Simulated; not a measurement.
**Cl on Pd(111): change of the work function**

How does Cl on the fcc site change the work function of Pd(111) as the layer fills?

Program: an electronic-structure code. Level of theory: plane-wave DFT, PBE, built-in PAW. Results are calculated unless marked as measured.

### Step 1. The starting structure

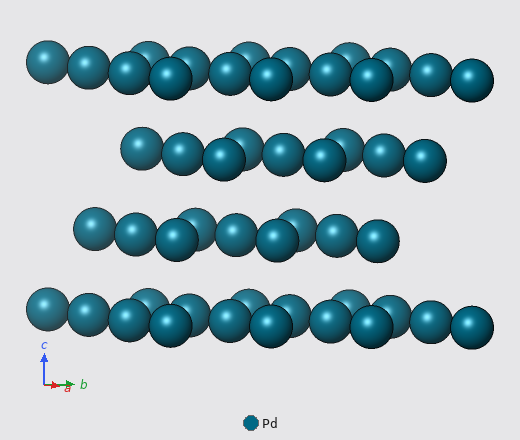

The starting structure, seen from the side, with the c axis up (palladium blue). 3×3×1 cells are drawn. Some periodic images of atoms are drawn too.

The cell holds 4 atoms: 4 Pd. Its edges and angles: a = 2.751 Å, b = 2.751 Å, c = 24.738 Å, α = 90.0°, β = 90.0°, γ = 60.0°. Vacuum lies along c.

### Step 2. The clean slab

The bare slab comes first, as the zero from which every change is counted. The two lowest layers are held at bulk places and the upper ones relax. The dipole correction removes the false field that a one-sided slab makes across the periodic vacuum, so each face gets a flat vacuum level of its own.

input.yaml reads:

```yaml
crystal:
  lattice:
    - [2.7506453788, 0.0, 0.0]
    - [1.3753226894, 2.3821287749, 0.0]
    - [0.0, 0.0, 24.7376776414]
  atoms:
    - { symbol: Pd, position: [0.0, 0.0, 0.3638174986] }
    - { symbol: Pd, position: [0.3333333333, 0.3333333333, 0.4546058329] }
    - { symbol: Pd, position: [0.6666666667, 0.6666666667, 0.5453941671] }
    - { symbol: Pd, position: [0.0, 0.0, 0.6361825014] }
kpoints:
  mp_grid: { grid: [12, 12, 1] }
hamiltonian:
  xc: pbe
scf:
  occupations: { method: fermi_dirac, width: 0.1 }
  convergence: { dr2_threshold: 1.0e-08 }
efield:
  axis: 3
  dipole_correction: true
  ramp_position: 0.97
  ramp_width: 0.06
relax:
  f_tol: 0.02
  max_steps: 60
  constraints: [{ sites: [0, 1] }]
output:
  write_potential: true
  write_density: true
  volumetric_format: npy
```

On the command line:

```console
> dft run input.yaml --threads 4 --pin off --max-ram 16384MiB --backend cpu --events-out ev --progress --plain --runs-dir out
```

Numbers of over 12 decimals in the logs are rounded to 6 here.

What it wrote:

```text
Engine: dft, aarch64-unknown-linux-gnu
Pseudopotentials: kind: paw
Pseudopotential: Pd, paw, valence charge 18, recommended cutoff 420 eV (normal), Pd.paw
Functional definition: PBE
  parameter kappa = 0.804
  parameter beta = 0.066725
  exchange = pbe_x(kappa = kappa, mu = beta*pi^2/3)
  correlation = pbe_c(beta = beta)
Crystal: 4 atoms, lattice volume = 162.091 Å³
Basis set: ecut = 420 eV, 3173 PW (Γ), exchange–correlation on 40×40×360 points (8 copies of the dense FFT grid, shifted against one another)
Bands: 44, of which v1, the nominal top of the filled ones, is band 36 counted from 1 (35 counted from 0)
Symmetry: 6 space group operations
k-points: 19 of 144 (time reversal used)
Non-local potential: Pd, projectors of the file, l = 0: 2, l = 1: 2, l = 2: 2, l = 3: 1
PAW form: soft (Blöchl's): semilocal exchange-correlation on the pseudo side does not see the compensation charge
PAW one-centre angular grid: Pd, 590 points (default); XC on 64 Gauss nodes
Initial density: superposition of atomic densities (neutral atoms: chi_scale 0, normalization atom), corrected by the library's trained network
Initial wavefunctions: pseudopotential atomic-orbital guess
Functional: x = pbe(κ = 0.804, μ = 0.219515), c = pbe(β = 0.066725)
SCF iter   1: F=—  HF=-27890.455168 eV  |F-HF|=—  |Δ(HF+E_count)|=         —  Δρ=1.07e-2  dr2=1.28e0  ethr=1.77e-3  p=0.000 e·Å  D=6.33e-14 V/Å  ΔV_dip=-0.00 eV  dr2_dipole=3.98e-8  V_vac-E_F(+/−)=4.91/4.91 eV  ⟨swp⟩=8.8  Hψ=3801  notcnv=0  defer=5
efield: sawtooth ramp at fractional position 0.9700 (set: `efield.ramp_position`, or a place that a band, a saddle search or an elastic batch's reference lends), width 0.0600; the density the first Hamiltonian is built on has a dipole p = 0.000 e·Å; the dipole correction subtracts the counter field D = 6.33e-14 V/Å, which shifts the + side's vacuum level by -0.00 eV against the − side's; the planar-averaged density in the ramp window peaks in size at 1.0e-5 e/Å³
preconditioner: auto → LDOS  [metal: Δε(μ)=0.013 eV  Ē_g=7.392 eV  σ=0.100 eV  W_gap=0.03  n_scr=18 (ndim 8)  ℏωp=18.4 eV  f_vac=0.591  D(μ)=8.60/eV (n_scr^D=102)  β→1.0]
SCF iter   2: F=—  HF=-27890.433596 eV  |F-HF|=—  |Δ(HF+E_count)|=   2.16e-2  Δρ=7.31e-3  dr2=1.75e-1  ethr=1.77e-3  p=0.000 e·Å  D=1.46e-6 V/Å  ΔV_dip=-0.00 eV  dr2_dipole=8.34e-8  V_vac-E_F(+/−)=5.24/5.24 eV  ⟨swp⟩=2.3  Hψ=1056  notcnv=0  defer=19
SCF iter   3: F=—  HF=-27890.425873 eV  |F-HF|=—  |Δ(HF+E_count)|=   7.72e-3  Δρ=2.98e-3  dr2=1.13e-1  ethr=2.44e-4  p=-0.000 e·Å  D=-3.12e-6 V/Å  ΔV_dip=0.00 eV  dr2_dipole=6.87e-8  V_vac-E_F(+/−)=5.17/5.17 eV  ⟨swp⟩=2.2  Hψ=1106  notcnv=0  defer=23
SCF iter   4: F=—  HF=-27890.422750 eV  |F-HF|=—  |Δ(HF+E_count)|=   3.12e-3  Δρ=6.69e-4  dr2=1.33e-3  ethr=1.57e-4  p=-0.000 e·Å  D=-9.11e-6 V/Å  ΔV_dip=0.00 eV  dr2_dipole=1.17e-8  V_vac-E_F(+/−)=5.25/5.25 eV  ⟨swp⟩=1.6  Hψ=832  notcnv=0  defer=23
SCF iter   5: F=—  HF=-27890.423193 eV  |F-HF|=—  |Δ(HF+E_count)|=   4.43e-4  Δρ=1.74e-4  dr2=5.12e-5  ethr=1.85e-6  p=-0.000 e·Å  D=-1.21e-6 V/Å  ΔV_dip=0.00 eV  dr2_dipole=2.43e-10  V_vac-E_F(+/−)=5.25/5.25 eV  ⟨swp⟩=2.1  Hψ=1258  notcnv=0  defer=23
SCF iter   6: F=—  HF=-27890.423233 eV  |F-HF|=—  |Δ(HF+E_count)|=   3.95e-5  Δρ=4.92e-5  dr2=8.06e-6  ethr=7.11e-8  p=-0.000 e·Å  D=-9.74e-7 V/Å  ΔV_dip=0.00 eV  dr2_dipole=6.60e-11  V_vac-E_F(+/−)=5.24/5.24 eV  ⟨swp⟩=2.5  Hψ=1397  notcnv=0  defer=23
SCF iter   7: F=—  HF=-27890.423234 eV  |F-HF|=—  |Δ(HF+E_count)|=   1.15e-6  Δρ=1.81e-5  dr2=4.03e-7  ethr=1.12e-8  p=-0.000 e·Å  D=-6.48e-7 V/Å  ΔV_dip=0.00 eV  dr2_dipole=1.00e-11  V_vac-E_F(+/−)=5.24/5.24 eV  ⟨swp⟩=3.2  Hψ=1510  notcnv=0  defer=20
SCF iter   8: F=—  HF=-27890.423235 eV  |F-HF|=—  |Δ(HF+E_count)|=   1.67e-6  Δρ=6.07e-6  dr2=5.44e-8  ethr=5.59e-10  p=-0.000 e·Å  D=-2.98e-7 V/Å  ΔV_dip=0.00 eV  dr2_dipole=2.98e-13  V_vac-E_F(+/−)=5.24/5.24 eV  ⟨swp⟩=2.6  Hψ=1458  notcnv=0  defer=20
SCF iter   9: F=-27890.423236 eV  HF=-27890.423236 eV  |F-HF|=1.10e-8  |Δ(HF+E_count)|=   2.61e-7  Δρ=1.39e-6  dr2=5.24e-9  ethr=1.39e-11  p=-0.000 e·Å  D=-1.17e-7 V/Å  ΔV_dip=0.00 eV  dr2_dipole=1.01e-13  V_vac-E_F(+/−)=5.24/5.24 eV  ⟨swp⟩=9.9  Hψ=5869  notcnv=0
SCF 1 converged in 9 iterations: F = -27890.423236 eV  dr2 = 5.24e-9
  greatest PAW one-centre occupation: 0.999 electrons in one spin orbital (limit 2), on the Pd atom at site 3 (counted from 0), in its partial waves of l = 0
relax step   1: F+E_penalty+E_count = -27890.42323570 eV  Δ(F+E_penalty+E_count) = +0.000e0 eV  max|allowed force component| = 3.166e-1 eV/Å  Δτ_max = 0.0000 Å  (9 SCF iters, accepted)
Initial density: handed on by an earlier stage of this run
Initial wavefunctions: those handed on with the density
iter 1 solved again at ethr=2.12e-4 eV; its pass at ethr=3.10e-3 eV (dr2=1.53e-1 eV) is discarded
SCF iter   1: F=—  HF=-27890.473008 eV  |F-HF|=—  |Δ(HF+E_count)|=         —  Δρ=1.03e-2  dr2=1.69e-1  ethr=2.12e-4  p=-0.000 e·Å  D=-1.13e-6 V/Å  ΔV_dip=0.00 eV  dr2_dipole=2.24e-3  V_vac-E_F(+/−)=5.27/5.27 eV  ⟨swp⟩=1.9  Hψ=3276  notcnv=0  defer=23
efield: sawtooth ramp at fractional position 0.9700 (set: `efield.ramp_position`, or a place that a band, a saddle search or an elastic batch's reference lends), width 0.0600; the density the first Hamiltonian is built on has a dipole p = -0.000 e·Å; the dipole correction subtracts the counter field D = -1.13e-6 V/Å, which shifts the + side's vacuum level by +0.00 eV against the − side's; the planar-averaged density in the ramp window peaks in size at 5.9e-6 e/Å³
preconditioner: auto → LDOS  [metal: Δε(μ)=0.027 eV  Ē_g=7.480 eV  σ=0.100 eV  W_gap=0.07  n_scr=18 (ndim 8)  ℏωp=18.4 eV  f_vac=0.586  D(μ)=8.63/eV (n_scr^D=102)  β→1.0]
SCF iter   2: F=—  HF=-27890.485252 eV  |F-HF|=—  |Δ(HF+E_count)|=   1.22e-2  Δρ=8.04e-3  dr2=2.31e-1  ethr=2.12e-4  p=0.009 e·Å  D=1.02e-2 V/Å  ΔV_dip=-0.25 eV  dr2_dipole=2.06e-2  V_vac-E_F(+/−)=5.00/5.25 eV  ⟨swp⟩=3.1  Hψ=1628  notcnv=0  defer=23
SCF iter   3: F=—  HF=-27890.436922 eV  |F-HF|=—  |Δ(HF+E_count)|=   4.83e-2  Δρ=1.43e-3  dr2=7.38e-3  ethr=2.12e-4  p=-0.000 e·Å  D=-2.15e-5 V/Å  ΔV_dip=0.00 eV  dr2_dipole=1.42e-3  V_vac-E_F(+/−)=5.26/5.25 eV  ⟨swp⟩=2.2  Hψ=1432  notcnv=0  defer=23
SCF iter   4: F=—  HF=-27890.436362 eV  |F-HF|=—  |Δ(HF+E_count)|=   5.60e-4  Δρ=7.26e-4  dr2=1.35e-3  ethr=1.03e-5  p=-0.000 e·Å  D=-2.56e-4 V/Å  ΔV_dip=0.01 eV  dr2_dipole=1.69e-4  V_vac-E_F(+/−)=5.26/5.25 eV  ⟨swp⟩=2.6  Hψ=1517  notcnv=0  defer=23
[...]
SCF iter   9: F=—  HF=-27890.436094 eV  |F-HF|=—  |Δ(HF+E_count)|=   1.66e-6  Δρ=6.83e-6  dr2=2.04e-7  ethr=3.69e-9  p=-0.001 e·Å  D=-1.18e-3 V/Å  ΔV_dip=0.03 eV  dr2_dipole=1.91e-9  V_vac-E_F(+/−)=5.28/5.25 eV  ⟨swp⟩=1.6  Hψ=936  notcnv=0  defer=23
SCF iter  10: F=—  HF=-27890.436094 eV  |F-HF|=—  |Δ(HF+E_count)|=   1.41e-7  Δρ=2.36e-6  dr2=2.45e-8  ethr=2.83e-10  p=-0.001 e·Å  D=-1.18e-3 V/Å  ΔV_dip=0.03 eV  dr2_dipole=5.00e-10  V_vac-E_F(+/−)=5.28/5.25 eV  ⟨swp⟩=1.9  Hψ=1008  notcnv=0  defer=23
SCF iter  11: F=-27890.436094 eV  HF=-27890.436094 eV  |F-HF|=3.60e-9  |Δ(HF+E_count)|=   2.10e-8  Δρ=9.21e-7  dr2=4.42e-9  ethr=1.39e-11  p=-0.001 e·Å  D=-1.17e-3 V/Å  ΔV_dip=0.03 eV  dr2_dipole=6.45e-12  V_vac-E_F(+/−)=5.28/5.25 eV  ⟨swp⟩=9.1  Hψ=5455  notcnv=0
SCF 2 converged in 11 iterations: F = -27890.436094 eV  dr2 = 4.42e-9
  greatest PAW one-centre occupation: 0.999 electrons in one spin orbital (limit 2), on the Pd atom at site 0 (counted from 0), in its partial waves of l = 0
relax step   2: F+E_penalty+E_count = -27890.43609399 eV  Δ(F+E_penalty+E_count) = -1.286e-2 eV  max|allowed force component| = 1.195e-1 eV/Å  Δτ_max = 0.1491 Å  (11 SCF iters, accepted)
SCF iter   1: F=—  HF=-27890.441862 eV  |F-HF|=—  |Δ(HF+E_count)|=         —  Δρ=3.46e-3  dr2=5.32e-2  ethr=1.86e-4  p=-0.001 e·Å  D=-1.17e-3 V/Å  ΔV_dip=0.03 eV  dr2_dipole=1.25e-2  V_vac-E_F(+/−)=5.27/5.24 eV  ⟨swp⟩=3.7  Hψ=1882  notcnv=0  defer=23
efield: sawtooth ramp at fractional position 0.9700 (set: `efield.ramp_position`, or a place that a band, a saddle search or an elastic batch's reference lends), width 0.0600; the density the first Hamiltonian is built on has a dipole p = -0.001 e·Å; the dipole correction subtracts the counter field D = -1.17e-3 V/Å, which shifts the + side's vacuum level by +0.03 eV against the − side's; the planar-averaged density in the ramp window peaks in size at 4.1e-6 e/Å³
preconditioner: auto → LDOS  [metal: Δε(μ)=0.005 eV  Ē_g=7.445 eV  σ=0.100 eV  W_gap=0.01  n_scr=18 (ndim 8)  ℏωp=18.4 eV  f_vac=0.586  D(μ)=8.75/eV (n_scr^D=102)  β→1.0]
SCF iter   2: F=—  HF=-27890.442574 eV  |F-HF|=—  |Δ(HF+E_count)|=   7.12e-4  Δρ=2.46e-3  dr2=2.49e-2  ethr=7.39e-5  p=-0.004 e·Å  D=-4.16e-3 V/Å  ΔV_dip=0.10 eV  dr2_dipole=3.71e-3  V_vac-E_F(+/−)=5.35/5.25 eV  ⟨swp⟩=2.0  Hψ=1476  notcnv=0  defer=23
SCF iter   3: F=—  HF=-27890.438246 eV  |F-HF|=—  |Δ(HF+E_count)|=   4.33e-3  Δρ=5.40e-4  dr2=2.62e-3  ethr=3.45e-5  p=-0.001 e·Å  D=-7.90e-4 V/Å  ΔV_dip=0.02 eV  dr2_dipole=6.99e-4  V_vac-E_F(+/−)=5.27/5.25 eV  ⟨swp⟩=2.0  Hψ=1237  notcnv=0  defer=23
SCF iter   4: F=—  HF=-27890.438154 eV  |F-HF|=—  |Δ(HF+E_count)|=   9.19e-5  Δρ=2.67e-4  dr2=2.39e-4  ethr=3.64e-6  p=-0.001 e·Å  D=-8.37e-4 V/Å  ΔV_dip=0.02 eV  dr2_dipole=2.30e-5  V_vac-E_F(+/−)=5.27/5.25 eV  ⟨swp⟩=2.1  Hψ=1201  notcnv=0  defer=23
SCF iter   5: F=—  HF=-27890.438115 eV  |F-HF|=—  |Δ(HF+E_count)|=   3.93e-5  Δρ=6.91e-5  dr2=2.80e-5  ethr=3.32e-7  p=-0.001 e·Å  D=-7.61e-4 V/Å  ΔV_dip=0.02 eV  dr2_dipole=4.25e-6  V_vac-E_F(+/−)=5.27/5.25 eV  ⟨swp⟩=2.0  Hψ=1164  notcnv=0  defer=23
SCF iter   6: F=—  HF=-27890.438114 eV  |F-HF|=—  |Δ(HF+E_count)|=   9.50e-7  Δρ=3.89e-5  dr2=5.54e-6  ethr=3.89e-8  p=-0.001 e·Å  D=-7.43e-4 V/Å  ΔV_dip=0.02 eV  dr2_dipole=8.65e-8  V_vac-E_F(+/−)=5.27/5.25 eV  ⟨swp⟩=2.1  Hψ=1071  notcnv=0  defer=23
SCF iter   7: F=—  HF=-27890.438111 eV  |F-HF|=—  |Δ(HF+E_count)|=   3.36e-6  Δρ=2.05e-5  dr2=2.14e-6  ethr=7.70e-9  p=-0.001 e·Å  D=-7.64e-4 V/Å  ΔV_dip=0.02 eV  dr2_dipole=1.72e-12  V_vac-E_F(+/−)=5.27/5.25 eV  ⟨swp⟩=1.5  Hψ=905  notcnv=0  defer=23
SCF iter   8: F=—  HF=-27890.438111 eV  |F-HF|=—  |Δ(HF+E_count)|=   1.22e-7  Δρ=8.82e-6  dr2=3.83e-7  ethr=2.97e-9  p=-0.001 e·Å  D=-7.82e-4 V/Å  ΔV_dip=0.02 eV  dr2_dipole=8.94e-11  V_vac-E_F(+/−)=5.27/5.25 eV  ⟨swp⟩=1.6  Hψ=876  notcnv=0  defer=23
SCF iter   9: F=—  HF=-27890.438111 eV  |F-HF|=—  |Δ(HF+E_count)|=   1.20e-7  Δρ=2.88e-6  dr2=3.25e-8  ethr=5.32e-10  p=-0.001 e·Å  D=-7.82e-4 V/Å  ΔV_dip=0.02 eV  dr2_dipole=1.32e-10  V_vac-E_F(+/−)=5.27/5.25 eV  ⟨swp⟩=1.4  Hψ=891  notcnv=0  defer=23
SCF iter  10: F=-27890.438111 eV  HF=-27890.438111 eV  |F-HF|=9.09e-9  |Δ(HF+E_count)|=   6.31e-8  Δρ=1.12e-6  dr2=4.80e-9  ethr=1.39e-11  p=-0.001 e·Å  D=-7.77e-4 V/Å  ΔV_dip=0.02 eV  dr2_dipole=2.32e-11  V_vac-E_F(+/−)=5.27/5.25 eV  ⟨swp⟩=9.2  Hψ=5451  notcnv=0
SCF 3 converged in 10 iterations: F = -27890.438111 eV  dr2 = 4.80e-9
relax step   3: F+E_penalty+E_count = -27890.43811104 eV  Δ(F+E_penalty+E_count) = -2.017e-3 eV  max|allowed force component| = 1.002e-2 eV/Å  Δτ_max = 0.0431 Å  (10 SCF iters, accepted)
NSCF: frozen V_eff on 19 k-points
the band table was solved once a step of the walk had ended and its energy, with any forces and stress, was formed, with the checks that follow a solve (4651 applications of the Hamiltonian). They found nothing against the state; the energy, forces and stress were not computed again (output.eigenvalues in the input reference)
WARN: The input density's exchange-correlation potential varies sharply where the density is thin. Do not read a vacuum level from v_tot or v_xc, or from such a field of the output density. On a cell that repeats whose density bears no net charge and no dipole along the vacuum's axis use v_es (v_loc + v_h of the components); under efield.dipole_correction with no amplitude use v_es + v_field, which holds any external [...]
SCF converged after 10 iterations
Free energy (F): -27890.438111 eV
Harris-Foulkes:  -27890.438111 eV  (|F-HF|=9.09e-9)
Internal energy: -27890.160758 eV  (E = F + TS)
E sigma→0 (E₀):  -27890.299434 eV
Entropy (-TS):   -0.277353 eV (-69.338 meV/atom)
Fermi energy:    3.865219 eV
Dipole field:    D = -0.000784 V/Å  (p = -0.000703 e·Å, saw-weighted, corrected)
Work function:   Φ+ = 5.2682 eV   Φ− = 5.2488 eV
Levels:          The Fermi level and band energies are counted from a zero that moves with the ramp; work functions are not
--- Per-component energies (eV) ---
  E_band       = -1676.700701
  E_kinetic    = 2053.458324
  E_local      = -127765.328557  (includes V_loc(G=0)·N_el)
  E_nonlocal   = 869.748791
  E_hartree    = 62664.014762
  E_xc         = -672.789627
  E_vxc        = -843.766960  (∫ρ·V_xc dr)
  E_paw        = -15001.631602  (= ΣΔE_a)
  E_vpaw       = -1318.850886  (= ΣTr[D̂ρ^β])
  E_aug_tail   = 0.000881  (compensation charges beyond the density's cutoff)
  E_efield     = 0.000000  (sawtooth field / dipole correction)
  E_vefield    = 0.002175  (∫n·V_field dr)
  E_ewald      = 49962.366270
  E_smearing   = -0.277353  (= −TS)
  E_closure    = -0.000000  (closes the sum)
  Σ components = -27890.438111   (vs F -27890.438111, Δ=0.00e0)
--- Forces (eV/Å), atoms counted from 1 ---
  atom   1  Pd     0.00000000    -0.00000000    -0.31322260
  atom   2  Pd    -0.00000000    -0.00000000     0.30972277
  atom   3  Pd     0.00000000     0.00000000    -0.00649868
  atom   4  Pd     0.00000000     0.00000000     0.01001665
  max |Σ_I F_I| component: 1.81e-5 eV/Å
--- Band table (eV; the first three rows and the last of 19) ---
  k-point 0: bands = [... 32 lower, 2.6989, 2.9476, 2.9476, 3.4679, 3.4679, 3.7710, 3.7710, 4.2819, ... 4 higher]
  k-point 1: bands = [... 32 lower, 2.6192, 2.9508, 2.9602, 3.1225, 3.4642, 3.5262, 3.7785, 4.8762, ... 4 higher]
  k-point 2: bands = [... 32 lower, 2.5130, 2.5291, 2.9094, 2.9320, 3.4494, 3.7948, 4.0102, 5.8227, ... 4 higher]
  k-point 18: bands = [... 32 lower, 3.3435, 3.5770, 3.6104, 3.6222, 10.1875, 10.3728, 10.3815, 11.0947, ... 4 higher]
--- Relaxed structure (3 steps of the walk, 3 accepted, 0 SCFs on fresh bases) ---
  F+E_penalty+E_count = -27890.43811104 eV   max|allowed force component| = 1.002e-2 eV/Å
  atoms:
    - { symbol: Pd, position: [0.0, 0.0, 0.3638174986] }
    - { symbol: Pd, position: [0.333333, 0.333333, 0.454606] }
    - { symbol: Pd, position: [0.666667, 0.666667, 0.547339] }
    - { symbol: Pd, position: [0, 0, 0.640465] }
```

Run time: 11 s. Hardware: 4 threads of Arm Neoverse V1, shared host; peak memory 0.49 GiB; 42 s of CPU time.

Relaxation path:

| step | energy less that of the first step (eV) | largest force component (eV/Å) |
| --- | --- | --- |
| 1 | 0.0000 | 0.3166 |
| 2 | -0.0129 | 0.1195 |
| 3 | -0.0149 | 0.0100 |

Forces are held to the 6 operations that the run works with; a distortion that breaks them can't arise in this run.

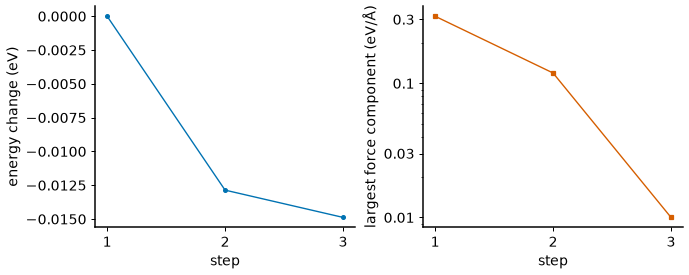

Energy and largest force along the relaxation.

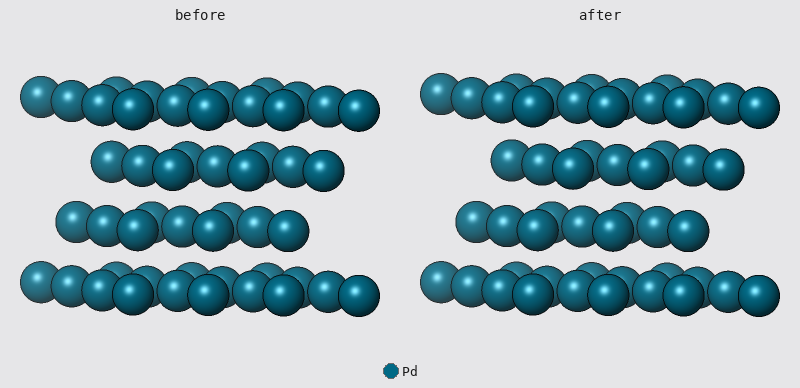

Before and after, at one scale.

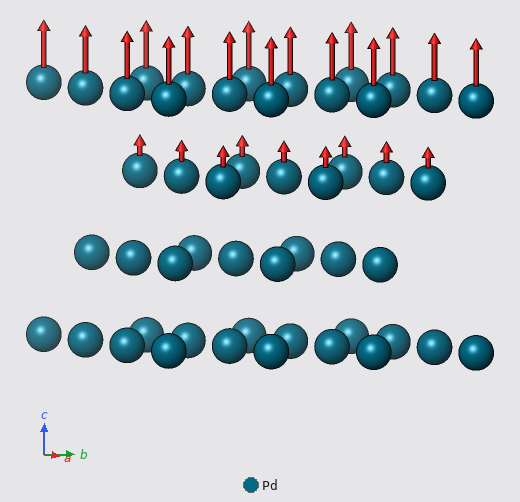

Displacements in the relaxation, exaggerated; the longest in the cell stands for 0.11 Å. 3×3×1 cells are drawn. Some periodic images of atoms are drawn too.

The atoms that moved most (Å):

| atom | dx | dy | dz | length |
| --- | --- | --- | --- | --- |
| Pd4 | 0.000 | 0.000 | 0.106 | 0.106 |
| Pd3 | 0.000 | 0.000 | 0.048 | 0.048 |

Final coordinates:

```xyz
4
Lattice="2.7506 0.0000 0.0000 1.3753 2.3821 0.0000 0.0000 0.0000 24.7377" Properties=species:S:1:pos:R:3
Pd    0.0000    0.0000    9.0000
Pd    1.3753    0.7940   11.2459
Pd    2.7506    1.5881   13.5399
Pd    0.0000    0.0000   15.8436
```

Numbers from this step:

| Item | Value |
| --- | --- |
| energy at zero smearing | -27890.2994 eV |
| work function, upper face | 5.268 eV |
| dipole along the normal | -7.03e-4 e·Å |

Running mean over 2.246 Å of the planar mean; the ramp of the sawtooth is left out. Electron's electrostatic potential energy less the Fermi level against z:

| z (Å) | electron's electrostatic potential energy less the Fermi level (eV) |
| --- | --- |
| 4 | 5.25 |
| 6 | 5.19 |
| 8 | -3.11 |
| 10 | -8.48 |
| 12 | -8.24 |
| 14 | -8.28 |
| 16 | -8.01 |
| 18 | 4.73 |
| 20 | 5.27 |

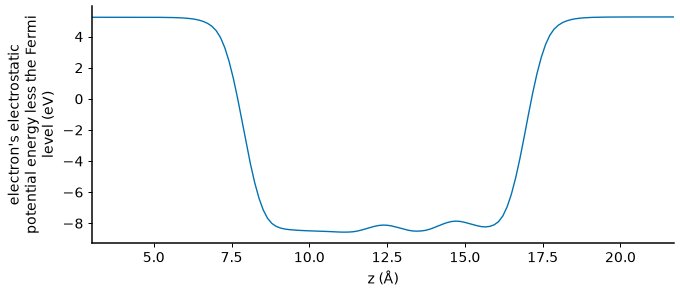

Electron's electrostatic potential energy less the Fermi level against z.

The relaxation took 3 steps and lowered the energy by 0.015 eV; the largest force on the free atoms ends at 0.010 eV/Å.

The work function of the upper face is 5.27 eV.

[end of part 1 of 4]

[Logs are printed without paths, hosts, clocks, repeated set-up lines and the standing remarks that a program may print on its own settings, such as how far it seeks lower states.]

[Hosts, paths, dates, database ids (printed as entryN), source tags and the programs' standing remarks are cut or masked in the printed files.]

[Maps of the electrostatic potential energy from the program leave out the sawtooth potential of an applied field or a dipole correction, so their vacuum need not be flat; planar profiles and work functions include it.]
